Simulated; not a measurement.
# I(V) of Pd(100) / 3 layers LiF / Au(100), part 2 of 2

Aim: the current through Pd(100) / 3 layers LiF / Au(100) against voltage, with the density solved under bias.

unnamed code; plane-wave DFT, PBE+D3(BJ), PAW files; relaxation of a short slab with its lowest layers held; PAW set soft_1 (the session's first sound run).

So far. Step 2 (Relaxation of a short slab): The largest force component on a free atom ends at 0.022 eV/Å, under the tolerance of 0.03, after 6 steps.

### Step 3. Current against voltage

This step: plane-wave DFT, PBE, PAW files; density and current solved under bias between two reservoirs (Landauer), middle relaxed in a short slab, bulk layers laid on; PAW set soft_1.

System of this step: Pd(100) / 3 layers LiF / Au(100). The cell holds 30 atoms: 13 Pd, 3 F, 3 Li and 11 Au. Cell: a = 2.751 Å, b = 2.751 Å, c = 69.353 Å, α = 90.0°, β = 90.0°, γ = 90.0°. It derives from LiF and Au and Pd. Regions: left lead, 13 atoms (13 Pd); barrier, 6 atoms (3 F and 3 Li); right lead, 11 atoms (11 Au). Vacuum lies along c.

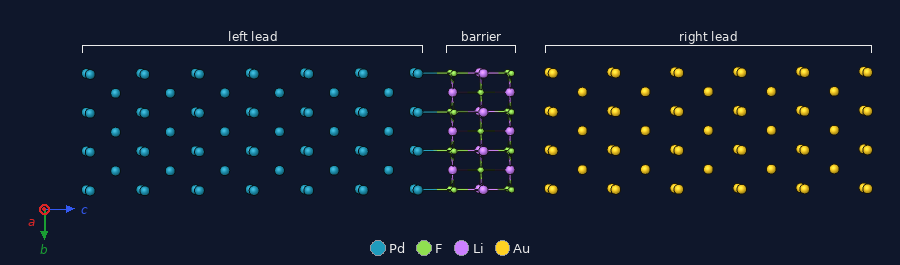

The cell of this step (palladium blue, fluorine green, lithium purple, gold yellow). 1×3×1 cells are drawn. Some periodic images of atoms are drawn too.

Input file input.yaml:

```yaml
crystal:
  lattice:
    - [2.7505039575, 0.0, 0.0]
    - [0.0, 2.7505039575, 0.0]
    - [0.0, 0.0, 69.3528762358]
  atoms:
    - { symbol: Pd, position: [0.0, 0.0, 0.1009330886] }
    - { symbol: Pd, position: [0.5, 0.5, 0.1289766263] }
    - { symbol: Pd, position: [0.0, 0.0, 0.157020164] }
    - { symbol: Pd, position: [0.5, 0.5, 0.1850637017] }
    - { symbol: Pd, position: [0.0, 0.0, 0.2131072394] }
    - { symbol: Pd, position: [0.5, 0.5, 0.2411507771] }
    - { symbol: Pd, position: [0.0, 0.0, 0.2691943148] }
    - { symbol: Pd, position: [0.5, 0.5, 0.2972378525] }
    - { symbol: Pd, position: [0.0, 0.0, 0.3252813903] }
    - { symbol: Pd, position: [0.5, 0.5, 0.353324928] }
    - { symbol: Pd, position: [0.0, 0.0, 0.3813684657] }
    - { symbol: Pd, position: [0.5, 0.5, 0.4094001984] }
    - { symbol: Pd, position: [0.0, 0.0, 0.4375329937] }
    - { symbol: F, position: [0.0, 0.0, 0.474518475] }
    - { symbol: Li, position: [0.5, 0.5, 0.4749717706] }
    - { symbol: F, position: [0.5, 0.5, 0.5039305558] }
    - { symbol: Li, position: [0.0, 0.0, 0.5046701097] }
    - { symbol: F, position: [0.0, 0.0, 0.5334854613] }
    - { symbol: Li, position: [0.5, 0.5, 0.5339897434] }
    - { symbol: Au, position: [0.0, 0.0, 0.5760606564] }
    - { symbol: Au, position: [0.5, 0.5, 0.6081861306] }
    - { symbol: Au, position: [0.0, 0.0, 0.6405062174] }
    - { symbol: Au, position: [0.5, 0.5, 0.6728263041] }
    - { symbol: Au, position: [0.0, 0.0, 0.7051463909] }
    - { symbol: Au, position: [0.5, 0.5, 0.7374664776] }
    - { symbol: Au, position: [0.0, 0.0, 0.7697865644] }
    - { symbol: Au, position: [0.5, 0.5, 0.8021066512] }
    - { symbol: Au, position: [0.0, 0.0, 0.8344267379] }
    - { symbol: Au, position: [0.5, 0.5, 0.8667468247] }
    - { symbol: Au, position: [0.0, 0.0, 0.8990669114] }
kpoints:
  mp_grid: { grid: [7, 7, 1] }
hamiltonian:
  xc: pbe
  pseudopotentials: { kind: paw, paw: { folder: soft_1 } }
scf:
  occupations: { method: fermi_dirac, width: 0.1 }
  max_iter: 80
output:
  current_voltage:
    leads: [[4, 6], [25, 27]]
    bias: [0.5, -0.5, 1.0, -1.0]
    kmesh: [20, 20]
    de: 0.036
    electrode_ends: [12, 19]
  write_potential: true
  write_density: true
  volumetric_format: npy
  elf: true
```

Launch:

```sh
$ dft run input.yaml --threads 4 --pin off --max-ram 15360MiB --backend cpu --events-out ev --progress --plain --runs-dir out
```

Numbers of over 12 decimals in the logs are rounded to 6 here.

The log of the run:

```text
[...]
Crystal: 30 atoms, lattice volume = 524.673 Å³
Basis set: ecut = 420 eV, 10475 PW (Γ)
Bands: 284, of which v1, the nominal top of the filled ones, is band 237 counted from 1 (236 counted from 0)
Symmetry: 8 space group operations
[...]
k-points: 10 of 49
[...]
SCF iter   1: F=—  HF=-238383.077231 eV  |F-HF|=—  |Δ(HF+E_count)|=         —  Δρ=1.47e-1  dr2=4.30e3  ethr=3.10e-3  ⟨swp⟩=6.1  Hψ=10573  notcnv=0  defer=106
[...]
SCF iter  15: F=-238356.872158 eV  HF=-238356.872158 eV  |F-HF|=8.54e-8  |Δ(HF+E_count)|=   5.18e-9  Δρ=2.24e-6  dr2=9.21e-8  ethr=2.11e-11  ⟨swp⟩=13.9  Hψ=13491  notcnv=0
SCF 1 converged in 15 iterations: F = -238356.872158 eV  dr2 = 9.21e-8
[...]
bias +0 V, iteration  1: dr2 2.90e-1 eV, mean Fermi level 13.9810 eV
bias +0 V, iteration  2: dr2 2.33e-2 eV, mean Fermi level 13.9777 eV
bias +0 V, iteration  3: dr2 4.54e-3 eV, mean Fermi level 13.9822 eV
bias +0 V, iteration  4: dr2 8.34e-4 eV, mean Fermi level 13.9809 eV
bias +0 V, iteration  5: dr2 3.14e-4 eV, mean Fermi level 13.9815 eV
bias +0 V, iteration  6: dr2 6.44e-5 eV, mean Fermi level 13.9814 eV
bias +0 V, iteration  7: dr2 1.07e-5 eV, mean Fermi level 13.9813 eV
bias +0 V, iteration  8: dr2 8.81e-7 eV, mean Fermi level 13.9813 eV
bias +0 V, iteration  9: dr2 1.83e-7 eV, mean Fermi level 13.9813 eV
bias +0 V, iteration 10: dr2 7.92e-8 eV, mean Fermi level 13.9813 eV
bias +0.5 V, iteration  1: dr2 2.78e2 eV, mean Fermi level 13.8003 eV
bias +0.5 V, iteration  2: dr2 1.93e1 eV, mean Fermi level 13.9055 eV
bias +0.5 V, iteration  3: dr2 4.63e-1 eV, mean Fermi level 13.9665 eV
bias +0.5 V, iteration  4: dr2 1.12e-2 eV, mean Fermi level 13.9746 eV
bias +0.5 V, iteration  5: dr2 1.17e-4 eV, mean Fermi level 13.9772 eV
bias +0.5 V, iteration  6: dr2 2.33e-5 eV, mean Fermi level 13.9772 eV
bias +0.5 V, iteration  7: dr2 2.43e-5 eV, mean Fermi level 13.9773 eV
bias +0.5 V, iteration  8: dr2 5.65e-6 eV, mean Fermi level 13.9774 eV
bias +0.5 V, iteration  9: dr2 1.09e-6 eV, mean Fermi level 13.9774 eV
bias +0.5 V, iteration 10: dr2 1.67e-7 eV, mean Fermi level 13.9774 eV
bias +0.5 V, iteration 11: dr2 2.99e-8 eV, mean Fermi level 13.9774 eV
bias -0.5 V, iteration  1: dr2 8.85e-4 eV, mean Fermi level 13.9847 eV
bias -0.5 V, iteration  2: dr2 1.86e-3 eV, mean Fermi level 13.9856 eV
bias -0.5 V, iteration  3: dr2 1.62e-4 eV, mean Fermi level 13.9853 eV
bias -0.5 V, iteration  4: dr2 1.07e-4 eV, mean Fermi level 13.9857 eV
bias -0.5 V, iteration  5: dr2 3.02e-5 eV, mean Fermi level 13.9855 eV
bias -0.5 V, iteration  6: dr2 1.03e-5 eV, mean Fermi level 13.9855 eV
bias -0.5 V, iteration  7: dr2 2.37e-6 eV, mean Fermi level 13.9855 eV
bias -0.5 V, iteration  8: dr2 1.86e-6 eV, mean Fermi level 13.9855 eV
bias -0.5 V, iteration  9: dr2 4.85e-7 eV, mean Fermi level 13.9855 eV
bias -0.5 V, iteration 10: dr2 8.08e-8 eV, mean Fermi level 13.9855 eV
bias +1 V, iteration  1: dr2 8.64e-3 eV, mean Fermi level 13.9740 eV
bias +1 V, iteration  2: dr2 2.43e-3 eV, mean Fermi level 13.9726 eV
bias +1 V, iteration  3: dr2 4.22e-4 eV, mean Fermi level 13.9735 eV
bias +1 V, iteration  4: dr2 6.48e-5 eV, mean Fermi level 13.9736 eV
bias +1 V, iteration  5: dr2 7.96e-6 eV, mean Fermi level 13.9738 eV
bias +1 V, iteration  6: dr2 1.78e-6 eV, mean Fermi level 13.9737 eV
bias +1 V, iteration  7: dr2 1.53e-6 eV, mean Fermi level 13.9737 eV
bias +1 V, iteration  8: dr2 3.04e-7 eV, mean Fermi level 13.9737 eV
bias +1 V, iteration  9: dr2 5.87e-8 eV, mean Fermi level 13.9737 eV
bias -1 V, iteration  1: dr2 3.30e-3 eV, mean Fermi level 13.9881 eV
bias -1 V, iteration  2: dr2 5.64e-3 eV, mean Fermi level 13.9897 eV
bias -1 V, iteration  3: dr2 2.66e-4 eV, mean Fermi level 13.9891 eV
bias -1 V, iteration  4: dr2 4.07e-4 eV, mean Fermi level 13.9897 eV
bias -1 V, iteration  5: dr2 1.22e-4 eV, mean Fermi level 13.9894 eV
bias -1 V, iteration  6: dr2 6.26e-5 eV, mean Fermi level 13.9894 eV
bias -1 V, iteration  7: dr2 4.04e-5 eV, mean Fermi level 13.9894 eV
bias -1 V, iteration  8: dr2 5.01e-6 eV, mean Fermi level 13.9894 eV
bias -1 V, iteration  9: dr2 2.12e-6 eV, mean Fermi level 13.9893 eV
bias -1 V, iteration 10: dr2 4.80e-7 eV, mean Fermi level 13.9893 eV
bias -1 V, iteration 11: dr2 6.16e-9 eV, mean Fermi level 13.9893 eV
transmission: 297 of 2970 steps passed
transmission: 597 of 2970 steps passed
[...]
transmission: 2970 of 2970 steps passed
[...]
SCF converged after 15 iterations
Free energy (F): -238356.872158 eV
[...]
Internal energy: -238355.931525 eV  (E = F + TS)
E sigma→0 (E₀):  -238356.401841 eV
Entropy (-TS):   -0.940632 eV (-31.354 meV/atom)
Fermi energy:    13.975017 eV
[...]
--- Band table (eV; the first three rows and the last of 10) ---
  k-point 0: bands = [... 233 lower, 13.2592, 13.3592, 13.4456, 13.4973, 13.5950, 13.5950, 13.6278, 13.7442, ... 43 higher]
  k-point 1: bands = [... 233 lower, 13.1904, 13.1933, 13.3299, 13.4019, 13.4062, 13.4439, 13.5598, 13.6313, ... 43 higher]
  k-point 2: bands = [... 233 lower, 13.2926, 13.3377, 13.5516, 13.5674, 13.7039, 13.7523, 13.7542, 13.8345, ... 43 higher]
  k-point 9: bands = [... 233 lower, 15.8324, 16.4101, 16.5114, 16.9558, 17.1742, 17.1841, 17.6460, 17.6617, ... 43 higher]
--- Current–voltage curve ---
  leads      : [4, 6] from 7.00 to 30.34 and [25, 27] from 42.18 to 62.35 Å, reservoirs outside 21.86 and 49.52
  electrodes : end at 30.34 and 39.95 Å
  density    : 325 bands, filled at a thermal energy of 1.000e-1 eV; current at 300 K
  bias (V)   current (A)   every other point   every other energy   edges, levels   drop (V)   electrons moved   misfit (meV)   iterations
        +0      0.0000e0            0.0000e0             0.0000e0        0.0000e0     +0.000            0.00e0          160.3   10
      +0.5     4.3639e-9           4.2183e-9            4.3815e-9       3.3227e-8     +0.498           3.31e-3          158.9   11
      -0.5    -2.3164e-9          -2.2531e-9           -2.3200e-9      1.2499e-11     -0.499          -3.33e-3          162.4   10
        +1     7.9510e-9           7.8292e-9            7.9618e-9       4.3026e-9     +0.997           6.58e-3          159.1   9
        -1    -4.7890e-9          -4.6247e-9           -4.7883e-9      4.8014e-11     -0.999          -6.69e-3          164.5   11
  At 0 V the conductance is 4.5593e-9 S, 6.0267e10 S/m².
```

Elapsed: 28 min, on 4 threads of Intel Xeon Platinum 8488C (Sapphire Rapids), shared host; peak memory 4.5 GiB.

In the SCF lines HF is the Harris–Foulkes energy and dr2 the Hartree energy of the density residual, in eV; the loop may stop once dr2 is under the threshold and the program's other checks hold. Hψ counts applications of the Hamiltonian.

This run has no spin polarisation although its electron count is odd.

Numbers from this step:

```yaml
free_energy: -238356.8722 eV
energy_at_zero_smearing: -238356.4018 eV
fermi_energy: 13.98 eV
conductance_at_0_v: 6.03e10 S/m²
conductance_at_0_v_per_cell: 5.88e-5 G₀
current_at_0p5_v: 4.36e-9 A
voltage_drop_at_0p5_v: 0.4982 V
current_at_minus_0p5_v: -2.32e-9 A
voltage_drop_at_minus_0p5_v: -0.4994 V
current_at_1_v: 7.95e-9 A
voltage_drop_at_1_v: 0.9970 V
current_at_minus_1_v: -4.79e-9 A
voltage_drop_at_minus_1_v: -0.9988 V
cell_area: 7.565 Å²
i_v_at_the_lowest_positive_bias_per_cell: 1.13e-4 G₀
```

Cell area 7.565 Å². The current through one cell, I by bias:

| bias (V) | current through one cell, I (nA) |
| --- | --- |
| -1.000 | -4.79 |
| -0.500 | -2.32 |
| 0.000 | 0 |
| 0.500 | 4.36 |
| 1.000 | 7.95 |

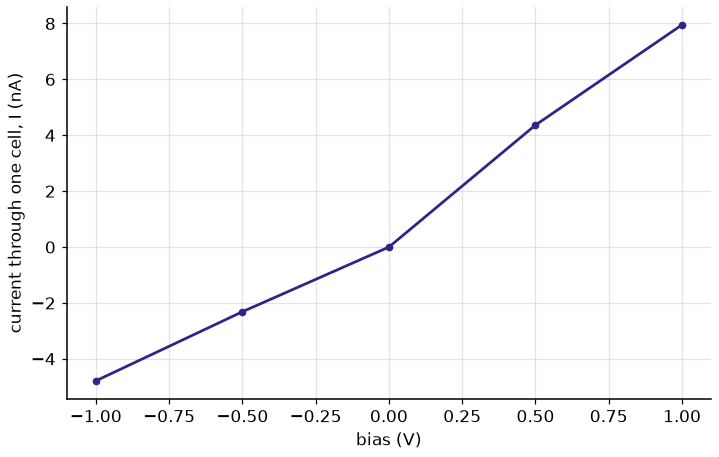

Current through one cell, I, plotted against bias.

Curves for up to five of the biases; the window between the two Fermi levels is ±V/2. Transmission per spin, zone mean against energy, zero at the mean Fermi level; read off at these points:

| energy (eV) | 0 V | 0.5 V | -0.5 V | 1 V | -1 V |
| --- | --- | --- | --- | --- | --- |
| -0.75 | - | - | - | 7.6e-5 | 1.5e-4 |
| -0.50 | - | 1.0e-4 | 1.3e-4 | 9.4e-5 | 7.0e-5 |
| -0.25 | 1.3e-4 | 1.3e-4 | 6.1e-5 | 9.4e-5 | 6.7e-5 |
| 0.00 | 5.4e-5 | 1.2e-4 | 6.0e-5 | 1.2e-4 | 6.3e-5 |
| 0.25 | 5.2e-5 | 4.6e-5 | 5.6e-5 | 1.1e-4 | 5.5e-5 |
| 0.50 | - | 4.8e-5 | 4.8e-5 | 4.4e-5 | 5.5e-5 |
| 0.75 | - | - | - | 4.3e-5 | 5.2e-5 |

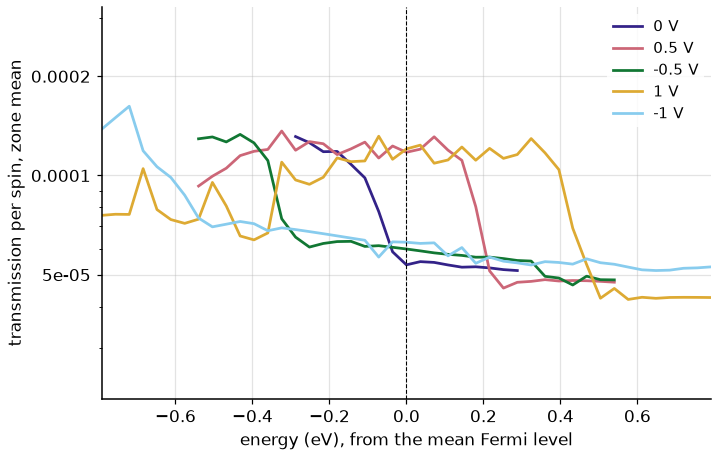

Transmission per spin, zone mean, plotted against energy.

The open channels of the leads at 0 V, zone mean by energy, zero at the Fermi level:

| energy (eV) | channels left | channels right |
| --- | --- | --- |
| -0.288 | 2.31 | 0.84 |
| -0.252 | 2.32 | 0.82 |
| -0.216 | 2.4 | 0.82 |
| -0.180 | 2.45 | 0.84 |
| -0.144 | 2.42 | 0.84 |
| -0.108 | 2.11 | 0.82 |
| -0.072 | 1.85 | 0.84 |
| -0.036 | 1.59 | 0.86 |
| 0.000 | 1.40 | 0.86 |
| 0.036 | 1.23 | 0.86 |
| 0.072 | 1.13 | 0.88 |
| 0.108 | 1.08 | 0.87 |
| 0.144 | 0.922 | 0.87 |
| 0.180 | 0.902 | 0.87 |
| 0.216 | 0.912 | 0.88 |
| 0.252 | 0.682 | 0.89 |
| 0.288 | 0.623 | 0.91 |

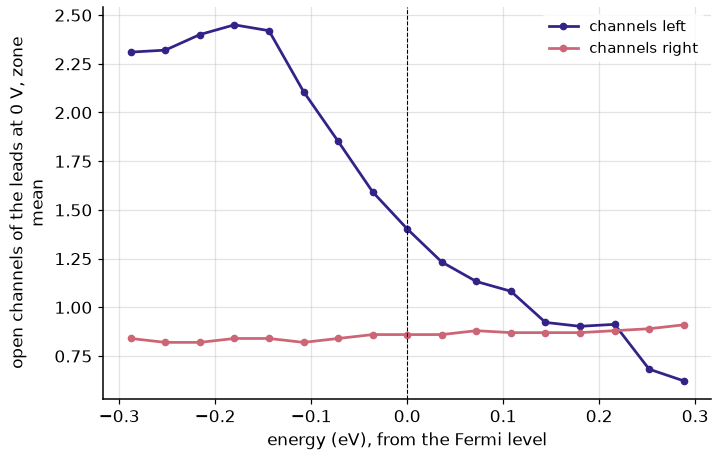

Open channels of the leads at 0 V, zone mean against energy.

The Hartree potential energy less that at 0 V, planar mean by z:

| z (Å) | 0.5 V (eV) | -0.5 V (eV) | 1 V (eV) | -1 V (eV) |
| --- | --- | --- | --- | --- |
| 0 | -0.00499 | 0.00276 | -0.0103 | 0.00671 |
| 10 | 0.246 | -0.246 | 0.493 | -0.492 |
| 20 | 0.245 | -0.246 | 0.490 | -0.493 |
| 30 | 0.246 | -0.246 | 0.493 | -0.492 |
| 40 | -0.251 | 0.252 | -0.502 | 0.504 |
| 50 | -0.252 | 0.253 | -0.504 | 0.506 |
| 60 | -0.253 | 0.254 | -0.507 | 0.508 |

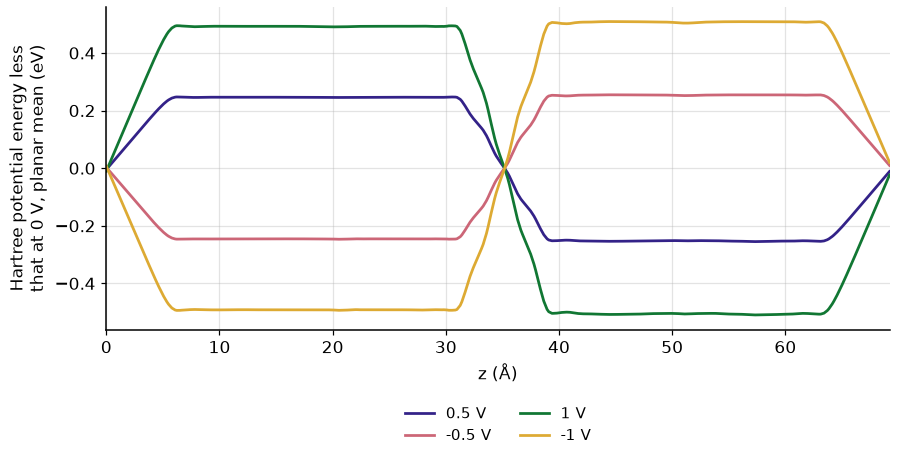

Hartree potential energy less that at 0 V, planar mean against z.

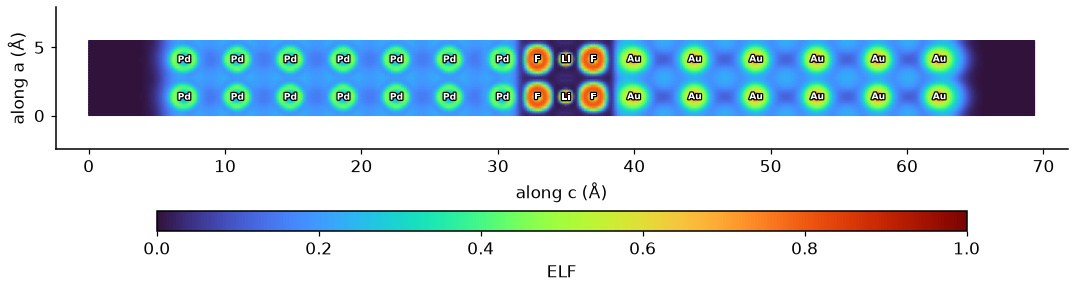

ELF in the ca plane at fractional y = 0.000, with atoms of Pd and F and Li and Au within 0.2 Å of it. It is the smooth field of the valence electrons, not physical close to the nuclei. The map starts off the cell's origin, so that atoms lie inside it.

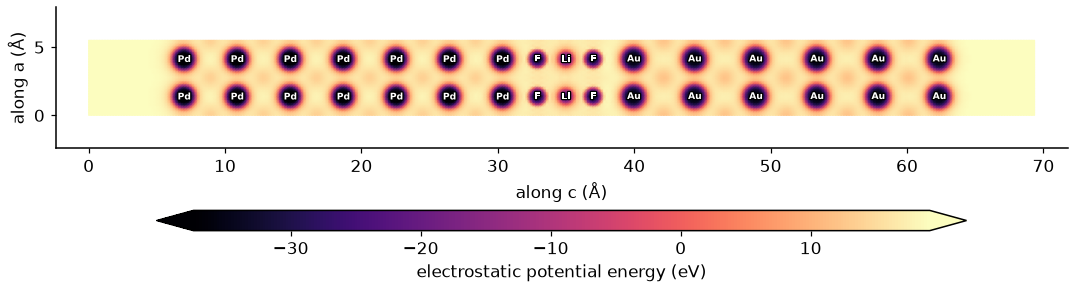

Electrostatic potential energy in the ca plane at fractional y = 0.000, with atoms of Pd and F and Li and Au within 0.2 Å of it. With pseudopotentials it is smooth inside the atoms' cores, unlike the true potential. The map starts off the cell's origin, so that atoms lie inside it.

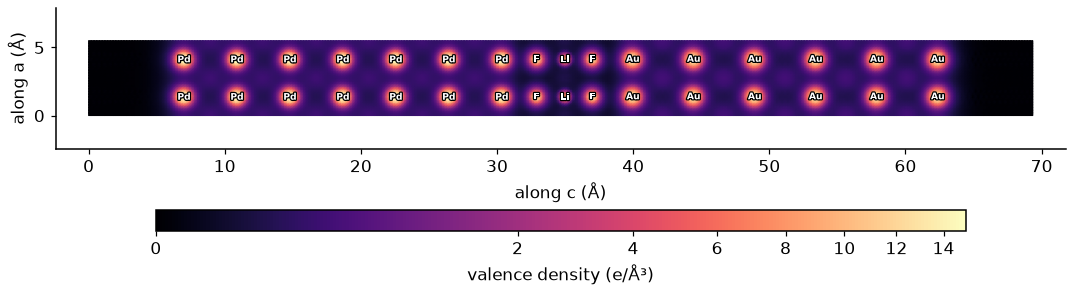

Valence density in the ca plane at fractional y = 0.000, with atoms of Pd and F and Li and Au within 0.2 Å of it. It is the smooth field of the valence electrons, not physical close to the nuclei. The map starts off the cell's origin, so that atoms lie inside it. The colour scale is stretched toward low values.

The biased cycles converged, and the potential of a lead differs from one period to the next by at most 165 meV, more than the few hundredths of an eV wanted.

By hand: at 1 V the transmission averages 1.0e-4 per spin between −V/2 and V/2, so I ≈ G0 T V = 7.748×10⁻⁵ S × 1.0e-4 × 1 V = 8.0e-9 A, against 8.0e-9 A from the program's sum.

### Step 4. Differences of the sweep

This step: plane-wave DFT, PBE, PAW files; density and current solved under bias between two reservoirs (Landauer), differences of the sweep; PAW set soft_1.

The dI/dV by differences by bias:

| bias (V) | dI/dV by differences (G0 a cell) |
| --- | --- |
| -0.750 | 6.4e-5 |
| -0.250 | 6.0e-5 |
| 0.250 | 1.1e-4 |
| 0.750 | 9.3e-5 |

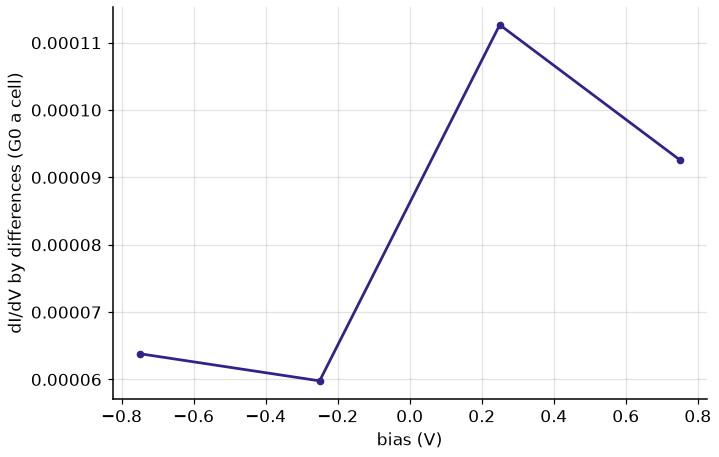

dI/dV by differences against bias.

Rectification, by row:

| \|V\| (V) | I(+V) / \|I(-V)\| |
| --- | --- |
| 0.5 | 1.884 |
| 1 | 1.66 |

### Step 5. What came out

| Quantity | Value |
| --- | --- |
| conductance at 0 V | 6.0e10 S/m² |
| current density at -1 V | -6.33e10 A/m² |
| current density at -0.5 V | -3.06e10 A/m² |
| current density at 0.5 V | 5.77e10 A/m² |
| current density at 1 V | 1.05e11 A/m² |
| voltage drop at 1 V | 0.997 V |

In words: The junction passes 1.1e11 A/m² at 1 V and has a conductance of 6.0e10 S/m² at 0 V. With 5.9e-5 G0 per surface cell the junction is in the tunnelling regime. 99.7 % of the bias falls between the cuts in the two leads at 1 V, the rest at the reservoirs. From 0.5 to 1 V in size, I/V changes by a factor of 0.91 on the positive branch (near linear) and 1.0 on the negative one (near linear). The conductance at 0 V is 0.52 times I/V at 0.5 V: the 0 V transmission averaged over ±0.25 eV is 7.3e-5; the step from there to 1.1e-4 is the change of the transmission under bias. At ±1 V the current is 1.7 times larger when the lower lead has the higher Fermi level, and the half mesh gives the same sense (1.7). The leads' potential fails to repeat by up to 165 meV, more than the few hundredths of an eV wanted. The program's estimate of what unresolved edges and levels may hide is 7.6 times the current at worst; it passes a fifth at 0.5 and 1 V, so those currents, and ratios taken from them, are uncertain by as much. On every other k-point the current differs by up to 3.4 % (at -1 V), a sign, though no proof, that the mesh serves. A semilocal functional makes the barrier's gap too small, which is expected to leave the current too high. Spin-orbit coupling is left out, which matters for Au. The LiF is strained by -3.4 % in plane. Au(100) is compressed by 4.6 % in plane to fit Pd(100), at its own atomic volume.

[Logs are printed without paths, hosts, clocks, repeated set-up lines and the standing remarks that a program may print on its own settings, such as how far it seeks lower states.]

[Hosts, paths, dates, database ids (printed as entryN), source tags and the programs' standing remarks are cut or masked in the printed files.]
